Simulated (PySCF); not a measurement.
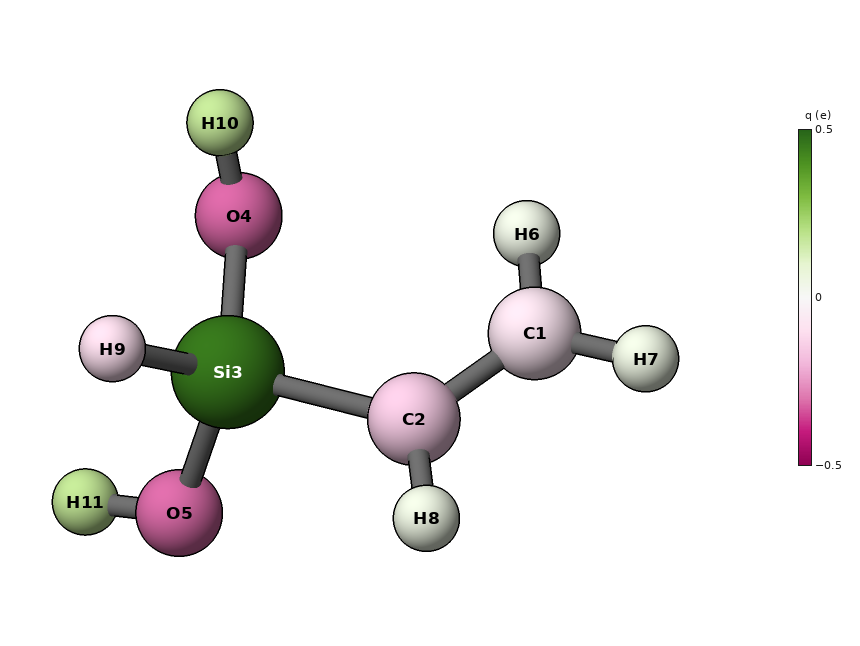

Atoms are coloured by their Hirshfeld charges. The computed structure is the end point of a PBE0-D3(BJ)/def2-SVP optimisation. No frequency run is at hand to confirm it as a minimum. Properties computed with PBE0/pcSseg-1, gas phase (PySCF 2.14.0).

Which atom carries the highest charge (most positive or least negative)?

Si3 (0.45 e).

And the lowest?

O4, O5 (−0.31 e).

List the Hirshfeld charges.

```json
{"atom": "C1", "value (e)": "−0.08"}
{"atom": "C2", "value (e)": "−0.15"}
{"atom": "Si3", "value (e)": "0.45"}
{"atom": "O4", "value (e)": "−0.31"}
{"atom": "O5", "value (e)": "−0.31"}
{"atom": "H6", "value (e)": "0.04"}
{"atom": "H7", "value (e)": "0.05"}
{"atom": "H8", "value (e)": "0.05"}
{"atom": "H9", "value (e)": "−0.10"}
{"atom": "H10", "value (e)": "0.17"}
{"atom": "H11", "value (e)": "0.18"}
```

Run time: the PBE0/pcSseg-1 NMR shielding run behind this (11 atoms in its input) took 13 s of wall time on one thread (processor not recorded).
